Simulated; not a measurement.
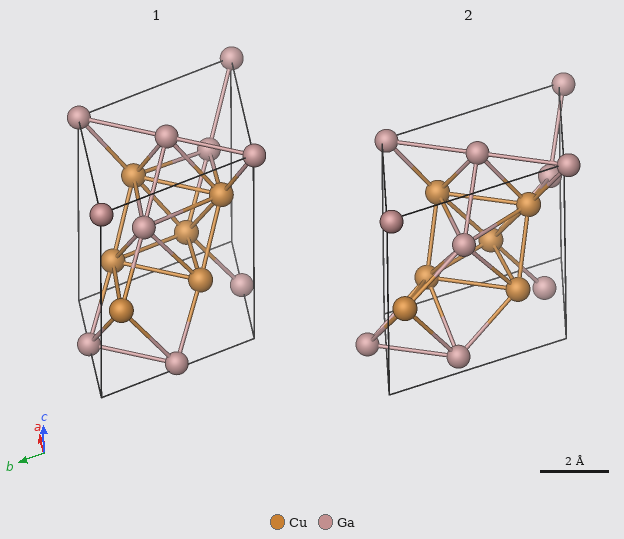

Two geometries of solid GaCu (a generated structure, set up in P1) (coarse preliminary run), drawn at one scale. One is the start of a relaxation, the other its converged end. A ball-and-stick model of the cell of the calculation, seen from a free direction.

All numbers below come from DFT PBE, scalar-relativistic, plane waves, PAW. (plane-wave cutoff 420 eV; k-point mesh 4 × 4 × 4; occupations gaussian; smearing width 0.1 eV; no spin polarisation; cell and atoms relaxed; force threshold 0.04 eV/Å; at most 25 steps)

Which of the two is the end point?

Structure 2 is the relaxed one. Case: elements placed on the fcc lattice with like neighbours, relaxed further on a centred mesh. Over 11 accepted moves (13 points after the start) the energy falls by 74.6 meV per atom. The largest force component goes from 0.33 to 0.011 eV/Å. Pressure: −0.22 GPa at the start and 0.05 GPa at the end. The SCF was repeated twice at an unchanged geometry on a basis and grid sized afresh for the cell, which shifted the energy by 2.3 meV per atom at most. The largest moves relative to the cell, 0.63 Å, are those of Ga atoms. Largest moves by element: Ga 0.63 Å, Cu 0.35 Å. Cell: a 5.633 → 5.239 Å (−7.0 %), b 5.751 → 6.503 Å (+13.1 %), c 6.250 → 6.162 Å (−1.4 %), α 90.3° → 85.5°, β 88.1° → 95.5°, γ 121.0° → 124.4°. Volume −0.6 %. Among the contacts that change: Cu–Ga 3.786 → 2.625 Å, Ga–Ga 2.859 → 3.981 Å, Cu–Ga 3.796 → 2.729 Å, Cu–Ga 2.811 → 3.834 Å. The space group stays P1 (No. 1).

The PBE cell relaxation behind this (12 atoms in its input) took 3 min on 4 threads of Intel Xeon 6975P-C (Granite Rapids), with a peak memory of 1.2 GiB. The command was `dft run input.yaml --threads 4 --pin off --max-ram 9216MiB --backend cpu --events-out ev --progress --plain --runs-dir out`. The host was shared with other jobs. The program was a development build.
